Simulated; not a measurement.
# Sc2WS6: one candidate of a structure search, part 3 of 4

Where does this trial cell of Sc2WS6 go when cell and atoms are let free?

DFT PBE, scalar-relativistic, plane waves, PAW. The steps go on from the part before.

### 4 Full relaxation

The end of the coarse run is made exact in the group found at a tolerance of 0.06 Å and reduced to its primitive cell.

File input.yaml:

```yaml
crystal:
  lattice:
    - [0.0, 4.4471414281, 4.4471414281]
    - [4.4471414281, 0.0, 4.4471414281]
    - [4.4471414281, 4.4471414281, 0.0]
  atoms:
    - { symbol: Sc, position: [0.25, 0.25, 0.25] }
    - { symbol: Sc, position: [0.75, 0.75, 0.75] }
    - { symbol: W, position: [0.0, 0.0, 0.0] }
    - { symbol: S, position: [0.737409206, 0.262590794, 0.262590794] }
    - { symbol: S, position: [0.262590794, 0.737409206, 0.262590794] }
    - { symbol: S, position: [0.262590794, 0.262590794, 0.737409206] }
    - { symbol: S, position: [0.262590794, 0.737409206, 0.737409206] }
    - { symbol: S, position: [0.737409206, 0.262590794, 0.737409206] }
    - { symbol: S, position: [0.737409206, 0.737409206, 0.262590794] }
basis:
  ecutwfc: 420
kpoints:
  mp_grid: { grid: [8, 8, 8] }
hamiltonian:
  xc: pbe
scf:
  occupations: { method: gaussian, width: 0.1 }
output:
  forces: true
  stress: true
  eigenvalues: true
  write_density: true
  write_potential: true
  elf: true
  volumetric_format: npy
relax:
  adjacent_minimum: "off"
  f_tol: 0.01
  max_steps: 80
  cell: { stress_tol: 0.05 }
```

Launch:

```console
$ dft run input.yaml --threads 1 --pin off --max-ram 2048MiB --backend cpu --events-out ev --progress --plain --runs-dir out
```

Log:

```text
Warning: RAYON_NUM_THREADS=1 ignored (pool sized by the plan → 1); use --threads N
Engine: dft, aarch64-unknown-linux-gnu
Pseudopotentials: kind: paw
Pseudopotential: Sc, paw, valence charge 11, recommended cutoff 420 eV (normal), Sc.paw
Pseudopotential: W, paw, valence charge 14, recommended cutoff 420 eV (normal), W.paw
Pseudopotential: S, paw, valence charge 6, recommended cutoff 420 eV (normal), S.paw
Functional definition: PBE
  parameter kappa = 0.804
  parameter beta = 0.06672455060314922
  exchange = pbe_x(kappa = kappa, mu = beta*pi^2/3)
  correlation = pbe_c(beta = beta)
Crystal: 9 atoms, lattice volume = 175.903 Å³
Basis set: ecut = 420 eV, 3479 PW (Γ), exchange–correlation on 90×90×90 points (8 copies of the dense FFT grid, shifted against one another)
Bands: 45, of which v1, the nominal top of the filled ones, is band 36 counted from 1 (35 counted from 0)
Symmetry: 48 space group operations
Space group: Fm-3m (ITA 225), of the structure as read, at distance tolerance 5.6e-5 Å
k-points: 29 of 512
Non-local potential: Sc, projectors of the file, l = 0: 3, l = 1: 2, l = 2: 3, l = 3: 1
Non-local potential: W, projectors of the file, l = 0: 3, l = 1: 2, l = 2: 2, l = 3: 1
Non-local potential: S, projectors of the file, l = 0: 2, l = 1: 2, l = 2: 2
PAW form: soft (Blöchl's): semilocal exchange-correlation on the pseudo side does not see the compensation charge
PAW one-centre angular grid: Sc, 590 points (default); XC on 64 Gauss nodes
PAW one-centre angular grid: W, 590 points (default); XC on 64 Gauss nodes
PAW one-centre angular grid: S, 110 points (default); XC on 64 Gauss nodes
Initial density: superposition of atomic densities (neutral atoms: chi_scale 0, normalization atom), corrected by the library's trained network
Initial wavefunctions: pseudopotential atomic-orbital guess
Functional: x = pbe(κ = 0.804, μ = 0.2195149727645171), c = pbe(β = 0.06672455060314922)
SCF iter   1: F=—  HF=-20072.869759 eV  |F-HF|=—  |Δ(HF+E_count)|=         —  Δρ=5.20e-3  dr2=9.10e-2  ethr=1.77e-3  ⟨swp⟩=5.5  Hψ=4854  notcnv=0
preconditioner: auto → Kerker (q_TF=auto, 2.351 Å⁻¹)  [metal: Δε(μ)=0.003 eV  Ē_g=6.492 eV  σ=0.100 eV  W_gap=0.02  n_scr=50 (ndim 8)  ℏωp=19.4 eV  f_vac=0.000  D(μ)=5.04/eV (n_scr^D=26)]
SCF iter   2: F=—  HF=-20072.859138 eV  |F-HF|=—  |Δ(HF+E_count)|=   1.06e-2  Δρ=2.33e-3  dr2=1.85e-2  ethr=1.26e-4  ⟨swp⟩=1.0  Hψ=1537  notcnv=0
SCF iter   3: F=—  HF=-20072.857506 eV  |F-HF|=—  |Δ(HF+E_count)|=   1.63e-3  Δρ=3.29e-4  dr2=1.74e-4  ethr=2.57e-5  ⟨swp⟩=2.0  Hψ=1483  notcnv=0
SCF iter   4: F=—  HF=-20072.857521 eV  |F-HF|=—  |Δ(HF+E_count)|=   1.46e-5  Δρ=1.02e-4  dr2=4.45e-5  ethr=2.42e-7  ⟨swp⟩=2.1  Hψ=2245  notcnv=0
SCF iter   5: F=—  HF=-20072.857635 eV  |F-HF|=—  |Δ(HF+E_count)|=   1.14e-4  Δρ=3.16e-5  dr2=3.48e-6  ethr=6.18e-8  ⟨swp⟩=2.0  Hψ=1413  notcnv=0
SCF iter   6: F=—  HF=-20072.857635 eV  |F-HF|=—  |Δ(HF+E_count)|=   3.45e-7  Δρ=7.99e-6  dr2=1.34e-7  ethr=4.83e-9  ⟨swp⟩=2.1  Hψ=1842  notcnv=0
SCF iter   7: F=-20072.857635 eV  HF=-20072.857635 eV  |F-HF|=7.93e-9  |Δ(HF+E_count)|=   9.53e-8  Δρ=2.23e-6  dr2=1.32e-8  ethr=1.39e-10  ⟨swp⟩=12.6  Hψ=8201  notcnv=0
SCF 1 converged in 7 iterations: F = -20072.857635 eV  dr2 = 1.32e-8
relax step   1: F+E_penalty+E_count = -20072.85763495 eV  Δ(F+E_penalty+E_count) = +0.000e0 eV  max|allowed force component| = 3.048e-2 eV/Å  Δτ_max = 0.0000 Å  P = -0.092 GPa  Ω = 175.903 Å³  (7 SCF iters, dr2 threshold 1.00e-7 eV, accepted)
Crystal: 9 atoms, lattice volume = 175.120 Å³
Initial density: handed on by an earlier stage of this run
Initial wavefunctions: those handed on with the density
iter 1 solved again at ethr=2.77e-6 eV; its pass at ethr=3.10e-3 eV (dr2=1.99e-3 eV) is discarded
SCF iter   1: F=—  HF=-20072.857893 eV  |F-HF|=—  |Δ(HF+E_count)|=         —  Δρ=6.53e-4  dr2=1.90e-3  ethr=2.77e-6  ⟨swp⟩=2.3  Hψ=5866  notcnv=0
preconditioner: auto → Kerker (q_TF=auto, 2.353 Å⁻¹)  [metal: Δε(μ)=0.009 eV  Ē_g=6.441 eV  σ=0.100 eV  W_gap=0.05  n_scr=50 (ndim 8)  ℏωp=19.4 eV  f_vac=0.000  D(μ)=5.86/eV (n_scr^D=58)]
SCF iter   2: F=—  HF=-20072.857711 eV  |F-HF|=—  |Δ(HF+E_count)|=   1.82e-4  Δρ=2.92e-4  dr2=4.22e-4  ethr=2.63e-6  ⟨swp⟩=1.5  Hψ=1337  notcnv=0
SCF iter   3: F=—  HF=-20072.857647 eV  |F-HF|=—  |Δ(HF+E_count)|=   6.39e-5  Δρ=6.00e-5  dr2=1.96e-5  ethr=5.86e-7  ⟨swp⟩=1.9  Hψ=1406  notcnv=0
SCF iter   4: F=—  HF=-20072.857769 eV  |F-HF|=—  |Δ(HF+E_count)|=   1.22e-4  Δρ=2.16e-5  dr2=1.39e-6  ethr=2.72e-8  ⟨swp⟩=2.2  Hψ=1781  notcnv=0
iter 5 did not close the SCF: its close was put off for the readings that it lacked (scf_convergence_deferred on its scf_iter line)
SCF iter   5: F=-20072.857769 eV  HF=-20072.857769 eV  |F-HF|=3.35e-9  |Δ(HF+E_count)|=   5.35e-8  Δρ=4.56e-6  dr2=3.56e-8  ethr=1.93e-9  ⟨swp⟩=2.0  Hψ=1970  notcnv=0
SCF iter   6: F=-20072.857769 eV  HF=-20072.857769 eV  |F-HF|=1.54e-9  |Δ(HF+E_count)|=   1.76e-8  Δρ=1.07e-6  dr2=2.67e-9  ethr=4.94e-11  ⟨swp⟩=6.2  Hψ=7576  notcnv=0
SCF 2 converged in 6 iterations: F = -20072.857769 eV  dr2 = 2.67e-9
relax step   2: F+E_penalty+E_count = -20072.85776888 eV  Δ(F+E_penalty+E_count) = -1.339e-4 eV  max|allowed force component| = 3.595e-2 eV/Å  Δτ_max = 0.0048 Å  P = +0.041 GPa  Ω = 175.120 Å³  energy of the carried Pulay correction = +8.328e-5 eV  (6 SCF iters, dr2 threshold 5.80e-8 eV, accepted)
Crystal: 9 atoms, lattice volume = 175.467 Å³
iter 1 solved again at ethr=5.95e-7 eV; its pass at ethr=3.10e-3 eV (dr2=4.28e-4 eV) is discarded
SCF iter   1: F=—  HF=-20072.857964 eV  |F-HF|=—  |Δ(HF+E_count)|=         —  Δρ=3.04e-4  dr2=4.07e-4  ethr=5.95e-7  ⟨swp⟩=2.3  Hψ=5809  notcnv=0
preconditioner: auto → Kerker (q_TF=auto, 2.352 Å⁻¹)  [metal: Δε(μ)=0.003 eV  Ē_g=6.441 eV  σ=0.100 eV  W_gap=0.02  n_scr=50 (ndim 8)  ℏωp=19.4 eV  f_vac=0.000  D(μ)=5.71/eV (n_scr^D=50)]
SCF iter   2: F=—  HF=-20072.857929 eV  |F-HF|=—  |Δ(HF+E_count)|=   3.52e-5  Δρ=1.36e-4  dr2=9.06e-5  ethr=5.65e-7  ⟨swp⟩=1.5  Hψ=1337  notcnv=0
SCF iter   3: F=—  HF=-20072.857934 eV  |F-HF|=—  |Δ(HF+E_count)|=   4.90e-6  Δρ=2.82e-5  dr2=4.16e-6  ethr=1.26e-7  ⟨swp⟩=1.9  Hψ=1405  notcnv=0
SCF iter   4: F=—  HF=-20072.858032 eV  |F-HF|=—  |Δ(HF+E_count)|=   9.81e-5  Δρ=1.00e-5  dr2=3.15e-7  ethr=5.78e-9  ⟨swp⟩=2.3  Hψ=1845  notcnv=0
iter 5 did not close the SCF: its close was put off for the readings that it lacked (scf_convergence_deferred on its scf_iter line)
SCF iter   5: F=-20072.858032 eV  HF=-20072.858032 eV  |F-HF|=3.27e-11  |Δ(HF+E_count)|=   1.51e-8  Δρ=2.23e-6  dr2=8.78e-9  ethr=4.37e-10  ⟨swp⟩=2.0  Hψ=1995  notcnv=0
SCF iter   6: F=-20072.858032 eV  HF=-20072.858032 eV  |F-HF|=4.44e-10  |Δ(HF+E_count)|=   3.73e-9  Δρ=5.44e-7  dr2=6.28e-10  ethr=1.22e-11  ⟨swp⟩=5.6  Hψ=7208  notcnv=0
SCF 3 converged in 6 iterations: F = -20072.858032 eV  dr2 = 6.28e-10
relax step   3: F+E_penalty+E_count = -20072.85803168 eV  Δ(F+E_penalty+E_count) = -2.628e-4 eV  max|allowed force component| = 5.605e-4 eV/Å  Δτ_max = 0.0024 Å  P = -0.004 GPa  Ω = 175.467 Å³  energy of the carried Pulay correction = +4.632e-5 eV  (6 SCF iters, dr2 threshold 8.08e-8 eV, accepted)
Initial wavefunctions: pseudopotential atomic-orbital guess (no wavefunctions were taken with the density)
iter 1 solved again at ethr=1.01e-7 eV; its pass at ethr=3.10e-3 eV (dr2=7.30e-5 eV) is discarded
SCF iter   1: F=—  HF=-20072.857859 eV  |F-HF|=—  |Δ(HF+E_count)|=         —  Δρ=3.67e-6  dr2=4.25e-9  ethr=1.01e-7  ⟨swp⟩=3.5  Hψ=8402  notcnv=0
eigensolver tolerance schedule: the retry pair's looser diagonalisation over-reported the residual by 17181.36 of it (diagonalisation noise at 1.28 of the residual, at the tolerance the schedule requests for it); recorded, not acted on — ethr = c·dr2/N_el stays at c = 1.0e-1
preconditioner: auto → Kerker (q_TF=auto, 2.352 Å⁻¹)  [metal: Δε(μ)=0.004 eV  Ē_g=6.436 eV  σ=0.100 eV  W_gap=0.02  n_scr=50 (ndim 8)  ℏωp=19.4 eV  f_vac=0.000  D(μ)=5.75/eV (n_scr^D=50)]
SCF iter   2: F=—  HF=-20072.857978 eV  |F-HF|=—  |Δ(HF+E_count)|=   1.18e-4  Δρ=1.85e-6  dr2=1.06e-9  ethr=5.90e-12  ⟨swp⟩=3.5  Hψ=3149  notcnv=0
SCF iter   3: F=—  HF=-20072.857978 eV  |F-HF|=—  |Δ(HF+E_count)|=  9.35e-10  Δρ=3.51e-7  dr2=1.17e-10  ethr=1.47e-12  ⟨swp⟩=2.0  Hψ=2108  notcnv=0
iter 4 did not close the SCF: its close was put off for the readings that it lacked (scf_convergence_deferred on its scf_iter line)
SCF iter   4: F=-20072.857978 eV  HF=-20072.857978 eV  |F-HF|=7.28e-12  |Δ(HF+E_count)|=  7.64e-11  Δρ=1.05e-7  dr2=2.58e-11  ethr=1.00e-12  ⟨swp⟩=1.0  Hψ=1305  notcnv=0
iter 5 did not close the SCF: its close was put off for the readings that it lacked (scf_convergence_deferred on its scf_iter line)
SCF iter   5: F=-20072.857978 eV  HF=-20072.857978 eV  |F-HF|=3.64e-12  |Δ(HF+E_count)|=  1.09e-11  Δρ=3.12e-8  dr2=3.25e-12  ethr=1.00e-12  ⟨swp⟩=1.0  Hψ=1305  notcnv=0
iter 6 did not close the SCF: its close was put off for the readings that it lacked (scf_convergence_deferred on its scf_iter line)
SCF iter   6: F=-20072.857978 eV  HF=-20072.857978 eV  |F-HF|=0.00e0  |Δ(HF+E_count)|=  7.28e-12  Δρ=7.08e-9  dr2=2.72e-13  ethr=1.00e-12  ⟨swp⟩=1.0  Hψ=1305  notcnv=0
iter 7 did not close the SCF: its close was put off for the readings that it lacked (scf_convergence_deferred on its scf_iter line)
SCF iter   7: F=-20072.857978 eV  HF=-20072.857978 eV  |F-HF|=0.00e0  |Δ(HF+E_count)|=    0.00e0  Δρ=2.39e-9  dr2=2.16e-14  ethr=1.00e-12  ⟨swp⟩=1.0  Hψ=1305  notcnv=0
SCF iter   8: F=-20072.857978 eV  HF=-20072.857978 eV  |F-HF|=1.46e-11  |Δ(HF+E_count)|=  7.28e-12  Δρ=1.07e-9  dr2=1.24e-15  ethr=1.00e-12  ⟨swp⟩=2.9  Hψ=3657  notcnv=0
SCF 4 converged in 8 iterations: F = -20072.857978 eV  dr2 = 1.24e-15
relax step   4: F+E_penalty+E_count = -20072.85797766 eV  Δ(F+E_penalty+E_count) = +5.401e-5 eV  max|allowed force component| = 5.526e-4 eV/Å  Δτ_max = 0.0000 Å  P = -0.004 GPa  Ω = 175.467 Å³  stress off target by 4.34e-3 GPa  SCF on the basis re-selected at this cell (its energy is not comparable with the rows above)  (8 SCF iters)
basis re-selected at this cell: Δ(F+E_penalty+E_count) = +5.401e-5 eV, ΔP = -0.000 GPa vs the last step (what re-selecting the basis moved, of the pressure what is left beyond the Pulay correction that the steps carried, after the strain that the cell walked since its last selection, with what the two solves' SCF thresholds leave and, on support functions, any second-order correction that the steps lacked; it is no measure of the basis error at this ecutwfc). This SCF's stress stands 4.34e-3 GPa from its target on what of the cell is left free (relax.cell.stress_tol is 5.00e-2 GPa) and its largest allowed force component is 5.53e-4 eV/Å (relax.f_tol is 1.00e-2 eV/Å): within both
SCF converged after 8 iterations
Free energy (F): -20072.857978 eV
Harris-Foulkes:  -20072.857978 eV  (|F-HF|=1.46e-11)
Internal energy: -20072.829236 eV  (E = F + TS)
E sigma→0 (E₀):  -20072.843607 eV
Entropy (-TS):   -0.028742 eV (-3.194 meV/atom)
Fermi energy:    9.415190 eV
--- Per-component energies (eV) ---
  E_band       = -536.050961
  E_kinetic    = 1606.602692
  E_local      = -3536.789696  (includes V_loc(G=0)·N_el)
  E_nonlocal   = 335.230098
  E_hartree    = 1231.682991
  E_xc         = -1057.359960
  E_vxc        = -1020.444750  (∫ρ·V_xc dr)
  E_paw        = -14073.064025  (= ΣΔE_a)
  E_vpaw       = -384.015259  (= ΣTr[D̂ρ^β])
  E_aug_tail   = -0.000028  (compensation charges beyond the density's cutoff)
  E_ewald      = -4579.131308
  E_smearing   = -0.028742  (= −TS)
  E_closure    = 0.000000  (closes the sum)
  Σ components = -20072.857978   (vs F -20072.857978, Δ=0.00e0)
--- Forces (eV/Å), atoms counted from 1 ---
  atom   1  Sc     0.00000000     0.00000000     0.00000000
  atom   2  Sc    -0.00000000    -0.00000000    -0.00000000
  atom   3  W      0.00000000    -0.00000000    -0.00000000
  atom   4  S     -0.00055259     0.00000000     0.00000000
  atom   5  S      0.00000000    -0.00055259     0.00000000
  atom   6  S      0.00000000     0.00000000    -0.00055259
  atom   7  S      0.00055259    -0.00000000    -0.00000000
  atom   8  S      0.00000000     0.00055259    -0.00000000
  atom   9  S     -0.00000000    -0.00000000     0.00055259
  max |Σ_I F_I| component: 5.04e-17 eV/Å
--- Stress (GPa, compression-positive) ---
       -0.004345      -0.000000      -0.000000
       -0.000000      -0.004345      -0.000000
       -0.000000      -0.000000      -0.004345
  P = ⅓ Tr σ = -0.0043 GPa (-0.043 kbar)
--- Band table (eV; the first three rows and the last of 29) ---
  k-point 0: bands = ["-65.3827", "-41.9972", "-41.9966", "-29.6557", "-29.6557", "-29.6557", "-20.5415", "-20.5415", "-20.5415", "-20.5362", "-20.5362", "-20.5362", "-5.1432", "-2.9219", "-2.9219", "-2.9219", "-2.5962", "-2.5962", "2.6020", "3.7212", "3.7212", "3.7212", "4.6962", "4.6962", "4.6962", "6.2288", "6.2288", "7.8992", "7.8992", "7.8992", "8.9381", "8.9381", "8.9381", "9.4489", "9.4489", "9.4489", "9.6265", "9.6265", "9.8340", "9.8340", "9.8340", "10.2561", "10.2561", "10.2561", "10.2620"]
  k-point 1: bands = ["-65.3827", "-41.9972", "-41.9966", "-29.6557", "-29.6557", "-29.6557", "-20.5413", "-20.5413", "-20.5413", "-20.5365", "-20.5365", "-20.5365", "-5.0804", "-3.0481", "-2.9575", "-2.9575", "-2.5573", "-2.5573", "2.7666", "3.7508", "3.7940", "3.7940", "4.5832", "4.6686", "4.6686", "6.3191", "6.3191", "7.4191", "7.4191", "7.9539", "8.6050", "9.1624", "9.1624", "9.3851", "9.3851", "9.3971", "9.4627", "9.4627", "9.7317", "9.8968", "9.8968", "10.2518", "10.3070", "10.3070", "10.4205"]
  k-point 2: bands = ["-65.3827", "-41.9971", "-41.9966", "-29.6557", "-29.6557", "-29.6557", "-20.5409", "-20.5408", "-20.5408", "-20.5372", "-20.5370", "-20.5370", "-4.8961", "-3.3734", "-3.0230", "-3.0230", "-2.4840", "-2.4840", "3.1026", "3.9623", "3.9964", "3.9964", "4.3228", "4.6315", "4.6315", "6.4205", "6.4205", "6.7751", "6.7751", "7.7255", "8.1142", "8.8282", "8.8282", "9.2935", "9.2935", "9.4613", "9.4917", "9.4917", "9.5232", "10.2060", "10.2060", "10.2402", "10.4164", "10.5392", "10.5392"]
  k-point 28: bands = ["-65.3827", "-41.9969", "-41.9969", "-29.6557", "-29.6557", "-29.6557", "-20.5431", "-20.5430", "-20.5390", "-20.5390", "-20.5353", "-20.5353", "-4.1527", "-3.9903", "-3.1183", "-3.1183", "-2.8410", "-2.4228", "3.7886", "3.9850", "3.9850", "4.2842", "5.2830", "5.4199", "5.4199", "6.0499", "6.2529", "6.2679", "6.2979", "6.2979", "7.4223", "7.4925", "7.4925", "8.3425", "8.3545", "8.3545", "10.0227", "10.0227", "10.1798", "10.5226", "10.6008", "10.6963", "10.7133", "10.7133", "11.0116"]
--- Relaxed structure (3 steps of the walk, 3 accepted, 1 SCFs on fresh bases) ---
  F+E_penalty+E_count = -20072.85797766 eV   max|allowed force component| = 5.526e-4 eV/Å   (the final SCF, on the basis selected at the relaxed cell)
  cell:  # Å, volume = 175.4671 Å³
    - [1.5604576850742748e-34, 4.443466819025788, 4.443466819025788]
    - [4.443466819025788, 4.203681927138862e-34, 4.443466819025788]
    - [4.443466819025788, 4.443466819025788, 6.687675793175462e-35]
  atoms:
    - { symbol: Sc, position: [0.24999999999999997, 0.24999999999999997, 0.24999999999999997] }
    - { symbol: Sc, position: [0.75, 0.75, 0.75] }
    - { symbol: W, position: [-5.417723272426399e-20, -2.1670893089705746e-20, 3.250633963455837e-20] }
    - { symbol: S, position: [0.7371355210728747, 0.2628644789271252, 0.2628644789271252] }
    - { symbol: S, position: [0.2628644789271252, 0.7371355210728747, 0.2628644789271252] }
    - { symbol: S, position: [0.2628644789271252, 0.2628644789271252, 0.7371355210728747] }
    - { symbol: S, position: [0.26286447892712506, 0.7371355210728748, 0.7371355210728747] }
    - { symbol: S, position: [0.7371355210728748, 0.26286447892712506, 0.7371355210728747] }
    - { symbol: S, position: [0.7371355210728748, 0.7371355210728748, 0.26286447892712506] }
```

Run time: 68 s. Hardware: 1 thread of Arm Neoverse V1, shared host; peak memory 0.54 GiB.

The steps of the relaxation:

```csv
step,E - E(step 1) (eV/cell),largest force component (eV/Å),pressure (GPa),volume (Å³)
1,0.0000,0.0305,-0.09,175.90
2,-0.0001,0.0359,0.04,175.12
3,-0.0004,0.0006,0.00,175.47
4,-0.0003,0.0006,0.00,175.47
```

Step 1 is the start. Step 4 repeats the geometry before it on a plane-wave basis chosen anew for that cell, so its energy need not be comparable with the rows above.

Lengths and angles in the start's conventional setting:

|  | before | after | change |
| --- | --- | --- | --- |
| a (Å) | 8.894 | 8.887 | -0.1 % |
| b (Å) | 8.894 | 8.887 | -0.1 % |
| c (Å) | 8.894 | 8.887 | -0.1 % |
| volume (Å³/atom) | 19.54 | 19.50 | -0.2 % |
| shortest distance (Å) | 2.336 | 2.336 | 0.0 % |
| space group (0.01 Å) | Fm-3m | Fm-3m | same |

Forces and stress were held to the start's 48 operations: a distortion of lower symmetry was not tested.

Axes a, b and c in the maps are those of this run's conventional cell (a, b, c = 8.887, 8.887, 8.887 Å).

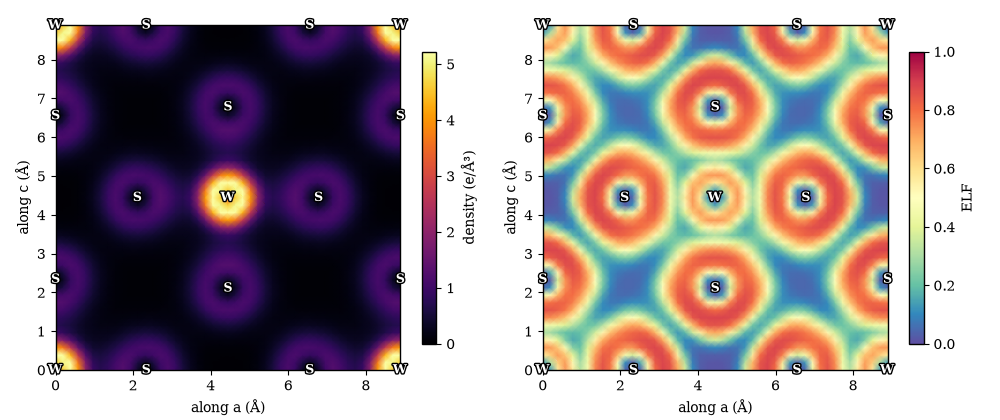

Density (left) and ELF (right) in a lattice plane of the grid's cell (edges 8.89 and 8.89 Å, at 0.000 of the third edge), which holds W and S. Only atoms in the plane are labelled. Both are smooth fields of the valence electrons: close to the nuclei they are not physical.

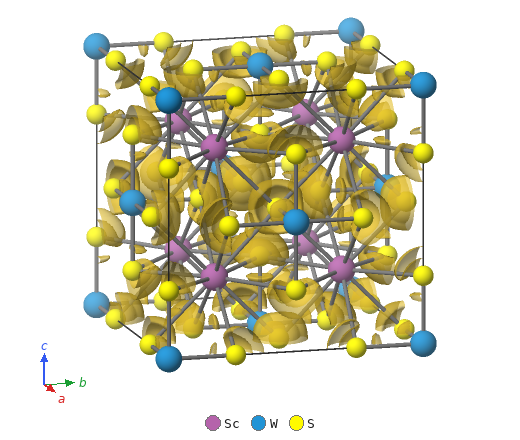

Surface of ELF = 0.83, drawn in one cell.

Maxima of ELF outside the ion cores: 0.89 in the shell around S, 0.8 Å from S.

[end of part 3 of 4]
